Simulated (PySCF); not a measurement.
# ThO2: frequency calculation

The run: frequency calculation of ThO2. Method and program: RKS-based PBE, Th Stuttgart RSC 1997 with ECP60, O def2-TZVP; non-relativistic Hamiltonian with a scalar-relativistic core potential; density fitting (PySCF 2.14.0).

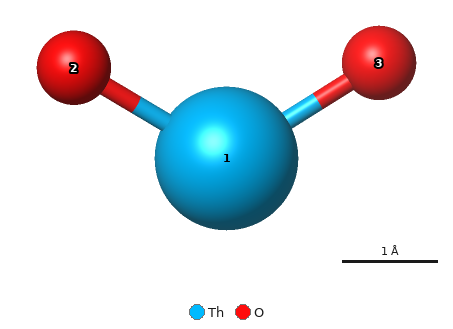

**Figure 1.** The structure as given in the input (ball-and-stick view, seen at a tilt; atoms are numbered from 1 in the order of the input). Sticks mark near contacts. Bond lengths as drawn: O–Th 1.90 Å.

### Input
```python
from pyscf import gto, scf, dft
mol = gto.M(atom='''
Th     0.000000    -0.123615     0.000000
O     -0.000000     0.861259     1.627344
O     -0.000000     0.861259    -1.627344''',
    basis={'Th': 'Stuttgart RSC 1997', 'O': 'def2-TZVP'},
    ecp={'Th': 'Stuttgart RSC 1997'},
    charge=0, spin=0)
mf = dft.RKS(mol, xc='PBE')
mf.grids.atom_grid = (75, 302)
mf.grids.prune = None
aux = {'Th': 'AutoAux', 'O': 'def2-universal-JKFIT'}  # AutoAux: made from the orbital basis by basis_set_exchange (get_aux=1)
mf = mf.density_fit(auxbasis=aux)
mf.conv_tol = 1e-09
mf.diis_space = 10
mf.max_cycle = 60
mf.verbose = 4
mf.kernel()
```

The script is an equivalent of the set-up of the self-consistent field. The run itself was carried out by a driver, which started from the orbitals of the step before it where there was one and computed the further properties.

Hardware: 4 threads of Arm Neoverse V2, 24 GiB of memory available, shared host.

Launched with:
```bash
OMP_NUM_THREADS=4 python axn.py task.json out
```

### Output
```
init E= -558.142733531269
  HOMO = -0.19138439896631  LUMO = -0.107655684589226  gap/eV = 2.27837
cycle= 1 E= -558.142733531225  delta_E= 4.41e-11  |g|= 1.68e-05  |ddm|= 3.73e-05
  HOMO = -0.191381298262392  LUMO = -0.107655651572628  gap/eV = 2.27829
cycle= 2 E= -558.142733530705  delta_E= 5.2e-10  |g|= 5.55e-05  |ddm|= 6.08e-05
  HOMO = -0.191383171286166  LUMO = -0.107655353300025  gap/eV = 2.27835
cycle= 3 E= -558.142733531261  delta_E= -5.56e-10  |g|= 9.45e-06  |ddm|= 3.2e-05
  HOMO = -0.191383365307718  LUMO = -0.107655560782845  gap/eV = 2.27835
cycle= 4 E= -558.142733531272  delta_E= -1.16e-11  |g|= 2.02e-06  |ddm|= 1.74e-05
  HOMO = -0.191383642033703  LUMO = -0.107655532383252  gap/eV = 2.27836
Extra cycle  E= -558.142733531265  delta_E= 7.05e-12  |g|= 7.65e-06  |ddm|= 4.91e-06
converged SCF energy = -558.142733531265
```

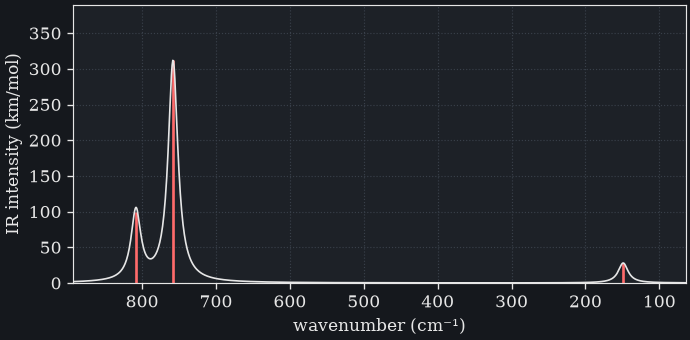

**Figure 2.** Harmonic infrared spectrum, unscaled: sticks (degenerate modes added up, dark ones marked on the axis) with a Lorentzian envelope of 16 cm⁻¹ full width, scaled to the tallest stick. 3 modes from 149 to 808 cm⁻¹, none imaginary. The strongest line is at 758 cm⁻¹ (312 km/mol). All modes, in cm⁻¹ (km/mol): 149 (28), 758 (312), 808 (99).

### Summary

```csv
quantity,value
outcome,converged
total energy,−558.142734 hartree
HOMO,−5.21 eV
LUMO,−2.93 eV
zero-point energy,0.003908 hartree
dipole moment,6.36 D
"wavenumbers, lowest and highest",149 and 808 cm⁻¹
wall time,54 s (CPU time 3.2 min)
peak memory,1.6 GiB
```
